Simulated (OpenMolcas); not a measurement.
Pa⁴⁺ complex: multiconfigurational calculation

- system: Pa⁴⁺ with 6 ligands (F; tetragonal octahedron, 2.21 Å), neutralised by 6 outer point charges of +0.33 e, whose field is part of the energies.
- method: state-averaged SS-CASPT2, IPEA shift 0.25, imaginary shift 0.1 hartree, closed shells 6s 6p of the metal and the valence shells of the ligands correlated, active space 1 electron in the shell 5f, basis ANO-RCC-VDZP on the metal and ANO-RCC-VDZP on the ligands, DKH2 scalar Hamiltonian, spin-orbit coupling by RASSI with atomic mean-field integrals (OpenMolcas)

### Input
```
&GATEWAY
Coord
7

Pa 0.0 0.0 0.0
F 2.210000 0.000000 0.000000
F 0.000000 2.210000 0.000000
F -2.210000 0.000000 0.000000
F 0.000000 -2.210000 0.000000
F 0.000000 0.000000 2.143700
F 0.000000 0.000000 -2.143700
Basis=Pa.ANO-RCC-VDZP,F.ANO-RCC-VDZP
Group=XYZ
NoMove
AngMom=0.0 0.0 0.0
AMFI
RICD
XField
3 Angstrom 0
5.410000 0.000000 0.000000 0.333333
0.000000 5.410000 0.000000 0.333333
0.000000 0.000000 5.343700 0.333333
&SEWARD
&RASSCF
FileOrb=start.orb
Symmetry=2
Spin=2
nActEl=1 0 0
Inactive=36 37
Ras2=0 7
CIRoot=7 7 1
SDav=7
CIMx=300
Iter=150 100
PrWF=0.3
OrbListing=Nothing
MaxOrb=0
LevShft=1.0
>>> COPY $Project.JobIph JOB001
&RASSI
NrOfJobIphs=1 7
1 2 3 4 5 6 7
IphNames
JOB001
EJob
SpinOrbit
DIPRint=1.0
SOCoupling=1000.0
Subsets=2
Property=9
'ANGMOM' 1 'ANGMOM' 2 'ANGMOM' 3 'MLTPL  1' 1 'MLTPL  1' 2 'MLTPL  1' 3
'AMFI' 1 'AMFI' 2 'AMFI' 3
SOProperty=3
'ANGMOM' 1 'ANGMOM' 2 'ANGMOM' 3
>>> COPY JOB001 $Project.JobIph
&CASPT2
Multistate=7 1 2 3 4 5 6 7
NoMult
Frozen=23 22
IPEA=0.25
Imaginary=0.1
MaxIter=60
WThr=0.0 0.3 0.05
PrWF=0.5
NoMix
```

The file start.orb holds starting orbitals from an earlier step. A driver script formed the levels outside the program, from RASSI's spin-orbit matrix and the CASPT2 energies (for multi-state variants, the effective Hamiltonian), averaged over the components of each term or state. The log and the time are those of the CASPT2 step.

Hardware: 1 thread of Arm Neoverse V2, 24 GiB of memory available, shared host.

Run as:
```bash
OMP_NUM_THREADS=1 MOLCAS_MEM=2457 MOLCAS_PROJECT=a pymolcas a.inp > a.log  # once for each step of the input, in one work folder
```

### Output (extracts)
```
--- CASPT2 ---
Orbital specifications:
      -----------------------

      Symmetry species                           1   2
                                                ag  au
      Frozen orbitals                           23  22
      Inactive orbitals                         13  15
      Active orbitals                            0   7
      Secondary orbitals                        48  40
      Deleted orbitals                           0   0
      Number of basis functions                 84  84
Type of calculation                        SS-CASPT2
      Fock operator                              state-specific
      IPEA shift                                 0.25
      Real shift                                 0.00
      Imaginary shift                            0.10
      The input orbitals will be transformed to quasi-canonical
Reference energy:      -27776.1118998137
      E2 (Non-variational):      -1.5442408098
      Shift correction:          -0.0013021300
      E2 (Variational):          -1.5455429399
      Total energy:          -27777.6574427535
      Residual norm:              0.0000003154
      Reference weight:           0.70964
      Contributions to the CASPT2 correlation energy
      Active & Virtual Only:         -0.0000000000
      One Inactive Excited:          -0.0423653869
      Two Inactive Excited:          -1.5018754229
Reference energy:      -27776.1002332342
      E2 (Non-variational):      -1.5431822048
      Shift correction:          -0.0012978835
      E2 (Variational):          -1.5444800883
      Total energy:          -27777.6447133225
      Residual norm:              0.0000004916
      Reference weight:           0.71003
      Contributions to the CASPT2 correlation energy
      Active & Virtual Only:          0.0000000002
      One Inactive Excited:          -0.0433815005
      Two Inactive Excited:          -1.4998007045
::    CASPT2 Root  1     Total energy: -27777.65744275
::    CASPT2 Root  2     Total energy: -27777.64471332
::    CASPT2 Root  3     Total energy: -27777.64471937
::    CASPT2 Root  4     Total energy: -27777.64471930
::    CASPT2 Root  5     Total energy: -27777.62318452
::    CASPT2 Root  6     Total energy: -27777.62318444
::    CASPT2 Root  7     Total energy: -27777.61742314
```

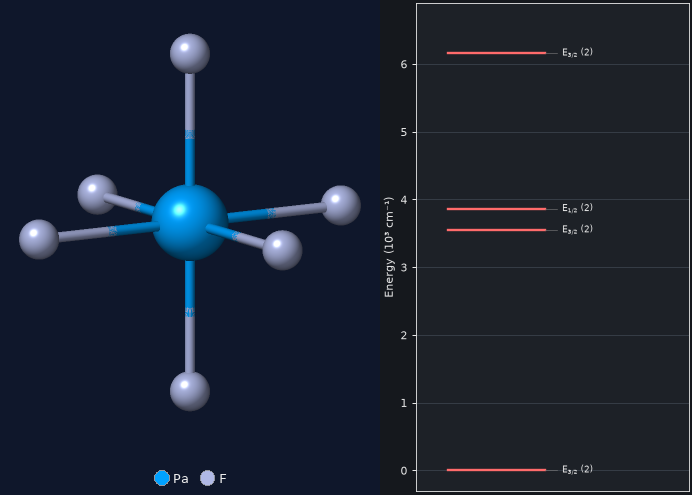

Pa⁴⁺ (5f) with 6 ligands, F⁻, at 2.21 Å (arrangement: tetragonal octahedron, D4h), axial distortion 0.97, neutralised by outer point charges of +0.33 e, and its levels. Labels give the representation in O, Td, D4 or D3 as the site allows (double group for half-integer spin) where it could be assigned and, in brackets, the degeneracy; spin-free states, where drawn, share the zero of the spin-orbit levels. The ground level is E₃/₂, a Kramers doublet, 100 % from states of spin multiplicity 2. Its principal g values are 0.81, 0.87 and 0.87. The next level lies at 3,550 cm⁻¹ (E₃/₂). The lowest J multiplet spreads over 3,860 cm⁻¹.

### Summary

```
                                 quantity                 value
                                  outcome             converged
      energy of the lowest spin-free term  −27777.65744 hartree
    energy of the lowest spin-orbit level  −27777.66705 hartree
                CASPT2 correlation energy       −1.5455 hartree
largest spread among components of a term              0.0 cm⁻¹
                  lowest reference weight                 0.709
                                wall time                  25 s
                              peak memory               1.3 GiB
```

### Remarks

Limits: covalent bonds, ligand orbitals missing from the active space; distances are set from ionic radii, not optimised.
